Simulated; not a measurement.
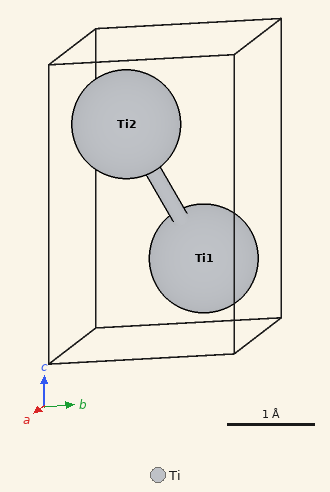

**Figure 1.** The structure as given in the input (ball-and-stick view of the cell of the calculation, seen slightly off an axis; atoms are numbered from 1 in the order of the input). An atom can appear more than once, as a periodic image. Near neighbours in the periodic cell (some may lie outside the picture): Ti has 12 Ti at 2.18 to 2.22 Å.

Run report: Ti, geometry relaxation (part 1 of 2)

Ti (P6₃/mmc, 2 atoms in the cell), computed with DFT, PBEsol, plane waves, PAW, Ueff = 6 eV on Ti d, no spin polarisation.

Figures and captions count atoms from 1; the log counts them from 0 in places.

The input:
```yaml
crystal:
  lattice:
    - [2.2234568374, 0.0, 0.0]
    - [-1.1117284187, 1.9255701054, 0.0]
    - [0.0, 0.0, 3.5177556393]
  atoms:
    - { symbol: Ti, position: [0.3333333333, 0.6666666667, 0.25] }
    - { symbol: Ti, position: [0.6666666667, 0.3333333333, 0.75] }
kpoints:
  mp_grid: { grid: [17, 17, 9] }
scf:
  occupations: { method: cold, width: 0.01 }
hamiltonian:
  xc: pbesol
  pseudopotentials: { kind: paw }
  hubbard: { sites: [{ species: Ti, l: d, u_eff: 6.0 }], double_counting: amf }
output:
  forces: true
  stress: true
  write_density: true
  write_potential: true
  elf: true
  volumetric_format: npy
relax:
  f_tol: 0.005
  max_steps: 30
  cell: { stress_tol: 0.64, fix: [volume] }
```

Machine: 1 thread of Arm Neoverse V1, 112 GiB of memory available, shared host.

Run as:
```bash
dft run input.yaml --threads 1 --pin off --max-ram 2048MiB --backend cpu --events-out ev --progress --plain --runs-dir out
```

What the program printed:
```
Ti: projections on atomic orbitals take those of the free atom [Ne] 3s2 3p6 3d2 4s2, of charge +0.00 (hamiltonian.pseudopotentials.projection_atoms); the dataset's partial waves leave at most 4.1e-7 of an orbital's norm unspanned inside its sphere
Engine: dft, aarch64-unknown-linux-gnu
Pseudopotentials: kind: paw
Pseudopotential: Ti, paw, valence charge 12, recommended cutoff 420 eV (normal), Ti.paw
Functional definition: PBEsol
  exchange = pbesol_x
  correlation = pbesol_c
Crystal: 2 atoms, lattice volume = 15.061 Å³
Basis set: ecut = 420 eV, 299 PW (Γ), exchange–correlation on 30×30×48 points (8 copies of the dense FFT grid, shifted against one another)
Bands: 16, of which v1, the nominal top of the filled ones, is band 12 counted from 1 (11 counted from 0)
Symmetry: 24 space group operations
Space group: P63/mmc (ITA 194), of the structure as read, at distance tolerance 2.5e-5 Å
k-points: 165 of 2601
Non-local potential: Ti, projectors of the file, l = 0: 3, l = 1: 2, l = 2: 3, l = 3: 1
PAW form: soft (Blöchl's): semilocal exchange-correlation on the pseudo side does not see the compensation charge
PAW frozen core: Ti, regenerated for the run's functional, and the local potential with it (the file was generated under x = pbe(κ = 0.804, μ = 0.2195149727645171), c = pbe(β = 0.06672455060314922))
PAW one-centre angular grid: Ti, 590 points (default); XC on 64 Gauss nodes
Initial density: superposition of atomic densities (chi_scale 0.1, normalization cell)
Initial wavefunctions: pseudopotential atomic-orbital guess
Functional: x = pbesol(κ = 0.804, μ = 0.12345679012345678), c = pbesol(β = 0.046)
iter 1 solved again at ethr=3.43e-4 eV; its pass at ethr=3.10e-3 eV (dr2=8.24e-2 eV) is discarded
SCF iter   1: F=—  HF=-4936.778412 eV  |F-HF|=—  |Δ(HF+E_count)|=         —  Δρ=3.23e-2  dr2=8.25e-2  ethr=3.43e-4  ⟨swp⟩=1.0  Hψ=14937  notcnv=0
preconditioner: auto → none  [metal: Δε(μ)=0.010 eV  Ē_g=23.264 eV  σ=0.010 eV  W_gap=0.39  n_scr=2 (ndim 8)  ℏωp=42.8 eV  f_vac=0.000  D(μ)=1.75/eV (n_scr^D=22)  sad-step TF]
SCF iter   2: F=—  HF=-4937.066755 eV  |F-HF|=—  |Δ(HF+E_count)|=   2.88e-1  S|Δr|=    0.00e0  Δρ=1.56e-2  dr2=1.44e-2  ethr=3.43e-4  ⟨swp⟩=3.3  Hψ=5448  notcnv=0
SCF iter   3: F=—  HF=-4937.211889 eV  |F-HF|=—  |Δ(HF+E_count)|=   1.45e-1  S|Δr|=    0.00e0  Δρ=5.51e-3  dr2=2.50e-3  ethr=5.99e-5  ⟨swp⟩=3.0  Hψ=6130  notcnv=0  defer=1
SCF iter   4: F=—  HF=-4937.211196 eV  |F-HF|=—  |Δ(HF+E_count)|=   6.93e-4  S|Δr|=    0.00e0  Δρ=1.92e-3  dr2=1.78e-4  ethr=1.04e-5  ⟨swp⟩=2.6  Hψ=5405  notcnv=0  defer=1
SCF iter   5: F=—  HF=-4937.212086 eV  |F-HF|=—  |Δ(HF+E_count)|=   8.90e-4  S|Δr|=    0.00e0  Δρ=1.05e-3  dr2=3.91e-5  ethr=7.42e-7  ⟨swp⟩=2.6  Hψ=5196  notcnv=0  defer=1
SCF iter   6: F=—  HF=-4937.212650 eV  |F-HF|=—  |Δ(HF+E_count)|=   5.64e-4  S|Δr|=    0.00e0  Δρ=4.20e-4  dr2=1.11e-5  ethr=1.63e-7  ⟨swp⟩=2.8  Hψ=5647  notcnv=0  defer=1
SCF iter   7: F=—  HF=-4937.212666 eV  |F-HF|=—  |Δ(HF+E_count)|=   1.62e-5  S|Δr|=    0.00e0  Δρ=4.60e-5  dr2=1.39e-7  ethr=4.61e-8  ⟨swp⟩=2.3  Hψ=4139  notcnv=0  defer=1
SCF iter   8: F=-4937.212666 eV  HF=-4937.212666 eV  |F-HF|=3.11e-8  |Δ(HF+E_count)|=   7.70e-8  S|Δr|=    0.00e0  Δρ=1.74e-5  dr2=1.57e-8  ethr=4.17e-10  ⟨swp⟩=8.0  Hψ=13965  notcnv=0
SCF 1 converged in 8 iterations: F = -4937.212666 eV  dr2 = 1.57e-8
  greatest PAW one-centre occupation: 0.998 electrons in one spin orbital (limit 2), on the Ti atom at site 1 (counted from 0), in its partial waves of l = 0
relax step   1: F+E_penalty+E_count = -4937.21266613 eV  Δ(F+E_penalty+E_count) = +0.000e0 eV  max|allowed force component| = 2.035e-16 eV/Å  Δτ_max = 0.0000 Å  P = +307.006 GPa  Ω = 15.061 Å³  fix = [volume]  reactions: volume +307.006 GPa  (8 SCF iters, dr2 threshold 1.00e-7 eV, accepted)
Initial density: handed on by an earlier stage of this run
Initial wavefunctions: those handed on with the density
iter 1 solved again at ethr=1.24e-6 eV; its pass at ethr=3.10e-3 eV (dr2=2.97e-4 eV) is discarded
SCF iter   1: F=—  HF=-4937.253564 eV  |F-HF|=—  |Δ(HF+E_count)|=         —  Δρ=1.97e-3  dr2=2.80e-4  ethr=1.24e-6  ⟨swp⟩=2.0  Hψ=19989  notcnv=0
preconditioner: auto → none  [insulator: Δε(μ)=0.007 eV  Ē_g=23.271 eV  σ=0.010 eV  W_gap=0.51  n_scr=2 (ndim 8)  ℏωp=42.8 eV  f_vac=0.000  D(μ)=0.88/eV (n_scr^D=2)  ε∞_Penn≈4.4]
SCF iter   2: F=—  HF=-4937.253494 eV  |F-HF|=—  |Δ(HF+E_count)|=   7.03e-5  S|Δr|=    0.00e0  Δρ=8.86e-4  dr2=4.36e-5  ethr=1.17e-6  ⟨swp⟩=1.9  Hψ=3342  notcnv=0
SCF iter   3: F=—  HF=-4937.253496 eV  |F-HF|=—  |Δ(HF+E_count)|=   2.15e-6  S|Δr|=    0.00e0  Δρ=1.60e-4  dr2=8.81e-7  ethr=1.82e-7  ⟨swp⟩=2.8  Hψ=4511  notcnv=0
SCF iter   4: F=—  HF=-4937.253500 eV  |F-HF|=—  |Δ(HF+E_count)|=   3.44e-6  S|Δr|=    0.00e0  Δρ=7.78e-5  dr2=5.08e-7  ethr=8.33e-10  ⟨swp⟩=8.8  Hψ=15616  notcnv=0
SCF iter   5: F=-4937.253500 eV  HF=-4937.253500 eV  |F-HF|=3.57e-8  |Δ(HF+E_count)|=   1.97e-7  S|Δr|=    0.00e0  Δρ=9.88e-6  dr2=5.23e-9  ethr=8.33e-10  ⟨swp⟩=6.2  Hψ=15285  notcnv=0
SCF 2 converged in 5 iterations: F = -4937.253500 eV  dr2 = 5.23e-9
relax step   2: F+E_penalty+E_count = -4937.25349985 eV  Δ(F+E_penalty+E_count) = -4.083e-2 eV  max|allowed force component| = 2.961e-16 eV/Å  Δτ_max = 0.0000 Å  P = +307.254 GPa  Ω = 15.061 Å³  energy of the carried Pulay correction = -2.746e-5 eV  fix = [volume]  reactions: volume +307.254 GPa  (5 SCF iters, dr2 threshold 2.00e-7 eV, accepted)
Basis set: ecut = 420 eV, 301 PW (Γ), exchange–correlation on 30×30×48 points (8 copies of the dense FFT grid, shifted against one another)
iter 1 solved again at ethr=5.25e-5 eV; its pass at ethr=3.10e-3 eV (dr2=1.26e-2 eV) is discarded
SCF iter   1: F=—  HF=-4937.452696 eV  |F-HF|=—  |Δ(HF+E_count)|=         —  Δρ=1.13e-2  dr2=1.28e-2  ethr=5.25e-5  ⟨swp⟩=1.2  Hψ=19208  notcnv=0
preconditioner: auto → none  [insulator: Δε(μ)=0.010 eV  Ē_g=23.344 eV  σ=0.010 eV  W_gap=0.61  n_scr=2 (ndim 8)  ℏωp=42.8 eV  f_vac=0.000  D(μ)=2.24/eV (n_scr^D=36)  ε∞_Penn≈4.4]
SCF iter   2: F=—  HF=-4937.450758 eV  |F-HF|=—  |Δ(HF+E_count)|=   1.94e-3  S|Δr|=    0.00e0  Δρ=4.70e-3  dr2=2.11e-3  ethr=5.25e-5  ⟨swp⟩=3.0  Hψ=5117  notcnv=0
SCF iter   3: F=—  HF=-4937.452031 eV  |F-HF|=—  |Δ(HF+E_count)|=   1.27e-3  S|Δr|=    0.00e0  Δρ=6.79e-4  dr2=2.44e-5  ethr=8.81e-6  ⟨swp⟩=2.0  Hψ=5137  notcnv=0
SCF iter   4: F=—  HF=-4937.452216 eV  |F-HF|=—  |Δ(HF+E_count)|=   1.84e-4  S|Δr|=    0.00e0  Δρ=5.57e-4  dr2=2.44e-5  ethr=1.02e-7  ⟨swp⟩=2.6  Hψ=5438  notcnv=0
SCF iter   5: F=—  HF=-4937.452222 eV  |F-HF|=—  |Δ(HF+E_count)|=   6.11e-6  S|Δr|=    0.00e0  Δρ=1.16e-4  dr2=5.44e-7  ethr=1.02e-7  ⟨swp⟩=2.2  Hψ=5225  notcnv=0
SCF iter   6: F=-4937.452223 eV  HF=-4937.452223 eV  |F-HF|=3.25e-8  |Δ(HF+E_count)|=   1.26e-6  S|Δr|=    0.00e0  Δρ=2.17e-5  dr2=2.83e-8  ethr=8.33e-10  ⟨swp⟩=8.8  Hψ=15616  notcnv=0
SCF 3 converged in 6 iterations: F = -4937.452223 eV  dr2 = 2.83e-8
relax step   3: F+E_penalty+E_count = -4937.45222317 eV  Δ(F+E_penalty+E_count) = -1.987e-1 eV  max|allowed force component| = 7.401e-17 eV/Å  Δτ_max = 0.0000 Å  P = +306.600 GPa  Ω = 15.061 Å³  energy of the carried Pulay correction = -1.444e-4 eV  fix = [volume]  reactions: volume +306.600 GPa  (6 SCF iters, dr2 threshold 2.00e-7 eV, accepted)
Basis set: ecut = 420 eV, 313 PW (Γ), exchange–correlation on 30×30×48 points (8 copies of the dense FFT grid, shifted against one another)
iter 1 solved again at ethr=9.69e-5 eV; its pass at ethr=3.10e-3 eV (dr2=2.33e-2 eV) is discarded
SCF iter   1: F=—  HF=-4937.624529 eV  |F-HF|=—  |Δ(HF+E_count)|=         —  Δρ=1.44e-2  dr2=2.37e-2  ethr=9.69e-5  ⟨swp⟩=1.2  Hψ=19509  notcnv=0
preconditioner: auto → none  [insulator: Δε(μ)=0.019 eV  Ē_g=23.491 eV  σ=0.010 eV  W_gap=0.82  n_scr=2 (ndim 8)  ℏωp=42.8 eV  f_vac=0.000  D(μ)=1.31/eV (n_scr^D=22)  ε∞_Penn≈4.3]
SCF iter   2: F=—  HF=-4937.622601 eV  |F-HF|=—  |Δ(HF+E_count)|=   1.93e-3  S|Δr|=    0.00e0  Δρ=5.44e-3  dr2=2.89e-3  ethr=9.69e-5  ⟨swp⟩=3.0  Hψ=5120  notcnv=0
SCF iter   3: F=—  HF=-4937.626267 eV  |F-HF|=—  |Δ(HF+E_count)|=   3.67e-3  S|Δr|=    0.00e0  Δρ=1.80e-3  dr2=1.72e-4  ethr=1.20e-5  ⟨swp⟩=2.4  Hψ=5050  notcnv=0
SCF iter   4: F=—  HF=-4937.627327 eV  |F-HF|=—  |Δ(HF+E_count)|=   1.06e-3  S|Δr|=    0.00e0  Δρ=1.14e-3  dr2=7.57e-5  ethr=7.18e-7  ⟨swp⟩=2.5  Hψ=5392  notcnv=0
SCF iter   5: F=—  HF=-4937.627630 eV  |F-HF|=—  |Δ(HF+E_count)|=   3.03e-4  S|Δr|=    0.00e0  Δρ=5.84e-4  dr2=1.53e-5  ethr=3.15e-7  ⟨swp⟩=2.4  Hψ=5331  notcnv=0  defer=1
SCF iter   6: F=—  HF=-4937.627668 eV  |F-HF|=—  |Δ(HF+E_count)|=   3.83e-5  S|Δr|=    0.00e0  Δρ=6.23e-4  dr2=1.72e-5  ethr=6.39e-8  ⟨swp⟩=2.7  Hψ=5445  notcnv=0  defer=1
SCF iter   7: F=—  HF=-4937.627718 eV  |F-HF|=—  |Δ(HF+E_count)|=   4.94e-5  S|Δr|=    0.00e0  Δρ=1.96e-4  dr2=1.71e-6  ethr=6.39e-8  ⟨swp⟩=2.7  Hψ=4614  notcnv=0  defer=1
SCF iter   8: F=—  HF=-4937.627721 eV  |F-HF|=—  |Δ(HF+E_count)|=   3.12e-6  S|Δr|=    0.00e0  Δρ=9.76e-5  dr2=4.18e-7  ethr=7.11e-9  ⟨swp⟩=2.5  Hψ=4093  notcnv=0  defer=1
SCF iter   9: F=-4937.627722 eV  HF=-4937.627722 eV  |F-HF|=5.88e-9  |Δ(HF+E_count)|=   1.30e-6  S|Δr|=    0.00e0  Δρ=9.92e-6  dr2=4.48e-9  ethr=8.33e-10  ⟨swp⟩=8.6  Hψ=16073  notcnv=0
SCF 4 converged in 9 iterations: F = -4937.627722 eV  dr2 = 4.48e-9
  Residual-converged pass: ⟨swp⟩=1.0  Hψ=3304  notcnv=0  max |occ|·‖R‖ = 7.1e-9 eV (tolerance 1.0e-8 eV)  dr2=4.48e-9  dr2_onsite=1.19e-8  max |Δocc| = 1.3e-10
  greatest PAW one-centre occupation: 0.999 electrons in one spin orbital (limit 2), on the Ti atom at site 1 (counted from 0), in its partial waves of l = 1
relax step   4: F+E_penalty+E_count = -4937.62772192 eV  Δ(F+E_penalty+E_count) = -1.755e-1 eV  max|allowed force component| = 9.252e-18 eV/Å  Δτ_max = 0.0000 Å  P = +303.062 GPa  Ω = 15.061 Å³  energy of the carried Pulay correction = -2.645e-4 eV  fix = [volume]  reactions: volume +303.062 GPa  (9 SCF iters, dr2 threshold 2.00e-7 eV, accepted)
Basis set: ecut = 420 eV, 307 PW (Γ), exchange–correlation on 30×30×48 points (8 copies of the dense FFT grid, shifted against one another)
iter 1 solved again at ethr=1.91e-4 eV; its pass at ethr=3.10e-3 eV (dr2=4.58e-2 eV) is discarded
SCF iter   1: F=—  HF=-4937.666015 eV  |F-HF|=—  |Δ(HF+E_count)|=         —  Δρ=1.91e-2  dr2=4.66e-2  ethr=1.91e-4  ⟨swp⟩=1.1  Hψ=19492  notcnv=0
preconditioner: auto → none  [insulator: Δε(μ)=0.008 eV  Ē_g=23.683 eV  σ=0.010 eV  W_gap=0.53  n_scr=2 (ndim 8)  ℏωp=42.8 eV  f_vac=0.000  D(μ)=2.32/eV (n_scr^D=36)  ε∞_Penn≈4.3]
SCF iter   2: F=—  HF=-4937.655372 eV  |F-HF|=—  |Δ(HF+E_count)|=   1.06e-2  S|Δr|=    0.00e0  Δρ=5.43e-3  dr2=3.13e-3  ethr=1.91e-4  ⟨swp⟩=2.8  Hψ=4911  notcnv=0
SCF iter   3: F=—  HF=-4937.657298 eV  |F-HF|=—  |Δ(HF+E_count)|=   1.93e-3  S|Δr|=    0.00e0  Δρ=1.65e-3  dr2=2.01e-4  ethr=1.30e-5  ⟨swp⟩=2.9  Hψ=5187  notcnv=0
SCF iter   4: F=—  HF=-4937.658199 eV  |F-HF|=—  |Δ(HF+E_count)|=   9.01e-4  S|Δr|=    0.00e0  Δρ=7.24e-4  dr2=2.67e-5  ethr=8.39e-7  ⟨swp⟩=2.2  Hψ=5175  notcnv=0
SCF iter   5: F=—  HF=-4937.658321 eV  |F-HF|=—  |Δ(HF+E_count)|=   1.21e-4  S|Δr|=    0.00e0  Δρ=1.14e-4  dr2=1.38e-6  ethr=1.11e-7  ⟨swp⟩=2.3  Hψ=5028  notcnv=0
SCF iter   6: F=-4937.658321 eV  HF=-4937.658321 eV  |F-HF|=3.28e-8  |Δ(HF+E_count)|=   2.87e-7  S|Δr|=    0.00e0  Δρ=2.29e-5  dr2=4.92e-8  ethr=8.33e-10  ⟨swp⟩=8.8  Hψ=16892  notcnv=0
SCF 5 converged in 6 iterations: F = -4937.658321 eV  dr2 = 4.92e-8
  greatest PAW one-centre occupation: 1.001 electrons in one spin orbital (limit 2), on the Ti atom at site 1 (counted from 0), in its partial waves of l = 1
relax step   5: F+E_penalty+E_count = -4937.65832085 eV  Δ(F+E_penalty+E_count) = -3.060e-2 eV  max|allowed force component| = 1.388e-16 eV/Å  Δτ_max = 0.0000 Å  P = +305.802 GPa  Ω = 15.061 Å³  energy of the carried Pulay correction = -3.884e-4 eV  fix = [volume]  reactions: volume +305.802 GPa  (6 SCF iters, dr2 threshold 2.00e-7 eV, accepted)
iter 1 solved again at ethr=2.78e-5 eV; its pass at ethr=3.10e-3 eV (dr2=6.67e-3 eV) is discarded
SCF iter   1: F=—  HF=-4937.676027 eV  |F-HF|=—  |Δ(HF+E_count)|=         —  Δρ=7.28e-3  dr2=6.40e-3  ethr=2.78e-5  ⟨swp⟩=2.0  Hψ=19631  notcnv=0
preconditioner: auto → none  [metal: Δε(μ)=0.004 eV  Ē_g=23.590 eV  σ=0.010 eV  W_gap=0.27  n_scr=2 (ndim 8)  ℏωp=42.8 eV  f_vac=0.000  D(μ)=1.68/eV (n_scr^D=22)]
SCF iter   2: F=—  HF=-4937.674398 eV  |F-HF|=—  |Δ(HF+E_count)|=   1.63e-3  S|Δr|=    0.00e0  Δρ=2.38e-3  dr2=6.36e-4  ethr=2.67e-5  ⟨swp⟩=3.0  Hψ=5087  notcnv=0
SCF iter   3: F=—  HF=-4937.674573 eV  |F-HF|=—  |Δ(HF+E_count)|=   1.74e-4  S|Δr|=    0.00e0  Δρ=5.45e-4  dr2=2.05e-5  ethr=2.65e-6  ⟨swp⟩=2.4  Hψ=5140  notcnv=0
SCF iter   4: F=—  HF=-4937.674662 eV  |F-HF|=—  |Δ(HF+E_count)|=   8.96e-5  S|Δr|=    0.00e0  Δρ=2.96e-4  dr2=3.29e-6  ethr=8.55e-8  ⟨swp⟩=2.0  Hψ=4948  notcnv=0
SCF iter   5: F=—  HF=-4937.674691 eV  |F-HF|=—  |Δ(HF+E_count)|=   2.85e-5  S|Δr|=    0.00e0  Δρ=3.12e-5  dr2=5.55e-8  ethr=8.33e-10  ⟨swp⟩=7.0  Hψ=18278  notcnv=0
SCF iter   6: F=-4937.674691 eV  HF=-4937.674691 eV  |F-HF|=5.40e-10  |Δ(HF+E_count)|=   2.13e-7  S|Δr|=    0.00e0  Δρ=3.92e-6  dr2=9.47e-10  ethr=2.31e-10  ⟨swp⟩=8.2  Hψ=15401  notcnv=0
SCF 6 converged in 6 iterations: F = -4937.674691 eV  dr2 = 9.47e-10
  greatest PAW one-centre occupation: 1.000 electrons in one spin orbital (limit 2), on the Ti atom at site 1 (counted from 0), in its partial waves of l = 1
relax step   6: F+E_penalty+E_count = -4937.67469109 eV  Δ(F+E_penalty+E_count) = -1.637e-2 eV  max|allowed force component| = 1.156e-17 eV/Å  Δτ_max = 0.0000 Å  P = +303.296 GPa  Ω = 15.061 Å³  energy of the carried Pulay correction = -3.381e-4 eV  fix = [volume]  reactions: volume +303.296 GPa  (6 SCF iters, dr2 threshold 2.00e-7 eV, accepted)
iter 1 solved again at ethr=5.17e-7 eV; its pass at ethr=3.10e-3 eV (dr2=1.24e-4 eV) is discarded
SCF iter   1: F=—  HF=-4937.674903 eV  |F-HF|=—  |Δ(HF+E_count)|=         —  Δρ=9.72e-4  dr2=1.18e-4  ethr=5.17e-7  ⟨swp⟩=2.0  Hψ=18016  notcnv=0
preconditioner: auto → none  [insulator: Δε(μ)=0.015 eV  Ē_g=23.606 eV  σ=0.010 eV  W_gap=0.81  n_scr=2 (ndim 8)  ℏωp=42.8 eV  f_vac=0.000  D(μ)=1.09/eV (n_scr^D=10)  ε∞_Penn≈4.3]
SCF iter   2: F=—  HF=-4937.674876 eV  |F-HF|=—  |Δ(HF+E_count)|=   2.78e-5  S|Δr|=    0.00e0  Δρ=3.38e-4  dr2=1.34e-5  ethr=4.94e-7  ⟨swp⟩=2.6  Hψ=4546  notcnv=0
SCF iter   3: F=—  HF=-4937.674879 eV  |F-HF|=—  |Δ(HF+E_count)|=   3.07e-6  S|Δr|=    0.00e0  Δρ=6.26e-5  dr2=3.42e-7  ethr=5.58e-8  ⟨swp⟩=2.2  Hψ=4421  notcnv=0
SCF iter   4: F=—  HF=-4937.674880 eV  |F-HF|=—  |Δ(HF+E_count)|=   9.19e-7  S|Δr|=    0.00e0  Δρ=2.52e-5  dr2=2.59e-8  ethr=8.33e-10  ⟨swp⟩=8.6  Hψ=16363  notcnv=0
SCF iter   5: F=-4937.674880 eV  HF=-4937.674880 eV  |F-HF|=2.83e-9  |Δ(HF+E_count)|=   2.76e-7  S|Δr|=    0.00e0  Δρ=5.06e-6  dr2=1.46e-9  ethr=1.08e-10  ⟨swp⟩=8.2  Hψ=15207  notcnv=0
SCF 7 converged in 5 iterations: F = -4937.674880 eV  dr2 = 1.46e-9
relax step   7: F+E_penalty+E_count = -4937.67487979 eV  Δ(F+E_penalty+E_count) = -1.887e-4 eV  max|allowed force component| = 2.405e-16 eV/Å  Δτ_max = 0.0000 Å  P = +303.636 GPa  Ω = 15.061 Å³  energy of the carried Pulay correction = -3.431e-4 eV  fix = [volume]  reactions: volume +303.636 GPa  (5 SCF iters, dr2 threshold 2.00e-7 eV, accepted)
Basis set: ecut = 420 eV, 313 PW (Γ), exchange–correlation on 30×30×54 points (8 copies of the dense FFT grid, shifted against one another)
Initial wavefunctions: pseudopotential atomic-orbital guess (no wavefunctions were taken with the density)
iter 1 solved again at ethr=6.65e-8 eV; its pass at ethr=3.10e-3 eV (dr2=1.60e-5 eV) is discarded
SCF iter   1: F=—  HF=-4937.680268 eV  |F-HF|=—  |Δ(HF+E_count)|=         —  Δρ=9.36e-4  dr2=1.60e-5  ethr=6.65e-8  ⟨swp⟩=2.9  Hψ=18632  notcnv=0
preconditioner: auto → none  [insulator: Δε(μ)=0.015 eV  Ē_g=23.603 eV  σ=0.010 eV  W_gap=0.81  n_scr=2 (ndim 8)  ℏωp=42.8 eV  f_vac=0.000  D(μ)=1.04/eV (n_scr^D=10)  ε∞_Penn≈4.3]
SCF iter   2: F=—  HF=-4937.680282 eV  |F-HF|=—  |Δ(HF+E_count)|=   1.44e-5  S|Δr|=    0.00e0  Δρ=4.47e-4  dr2=3.77e-6  ethr=6.65e-8  ⟨swp⟩=2.3  Hψ=4352  notcnv=0
SCF iter   3: F=—  HF=-4937.680285 eV  |F-HF|=—  |Δ(HF+E_count)|=   2.75e-6  S|Δr|=    0.00e0  Δρ=7.63e-5  dr2=1.48e-7  ethr=1.57e-8  ⟨swp⟩=1.4  Hψ=2745  notcnv=0
SCF iter   4: F=—  HF=-4937.680285 eV  |F-HF|=—  |Δ(HF+E_count)|=   1.98e-7  S|Δr|=    0.00e0  Δρ=9.15e-6  dr2=3.84e-9  ethr=6.17e-10  ⟨swp⟩=2.1  Hψ=4611  notcnv=0
SCF iter   5: F=-4937.680285 eV  HF=-4937.680285 eV  |F-HF|=8.69e-10  |Δ(HF+E_count)|=   1.65e-8  S|Δr|=    0.00e0  Δρ=2.64e-6  dr2=3.30e-10  ethr=1.37e-11  ⟨swp⟩=7.2  Hψ=13048  notcnv=0
SCF 8 converged in 5 iterations: F = -4937.680285 eV  dr2 = 3.30e-10
```

Cost: the run behind this (2 atoms in its input) took 70 s on one thread of Arm Neoverse V1. The machine was shared, and the program was a development build.
